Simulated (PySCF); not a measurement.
```xyz
8
charge 0, multiplicity 1
Ga   -0.9584    0.3839   -0.0093
H     1.0623   -0.5956   -2.3090
H    -0.8835    1.8142   -0.6302
H    -1.9183   -0.7676   -0.4454
H     1.3297   -0.6480   -1.6127
N     0.1710    0.0297    1.3664
H     0.2065   -0.8494    1.8534
H     0.8254    0.6939    1.7429
```

What structure does this define?

Formula GaH6N. Judged by distances it falls into 2 fragments: GaH4N, H2. This geometry has Cs symmetry. Coordination: 1 Ga trigonal planar; 1 N trigonal planar.

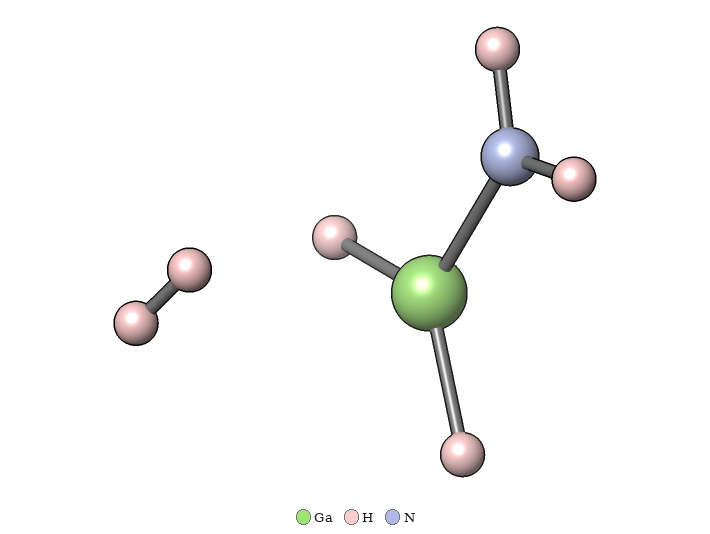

(Drawn from a calculation with PySCF.)

Run time: the PySCF run behind this (8 atoms in its input) took 5.3 s of wall time on 4 threads of Arm Neoverse V1. The host was shared, so the time is rough.
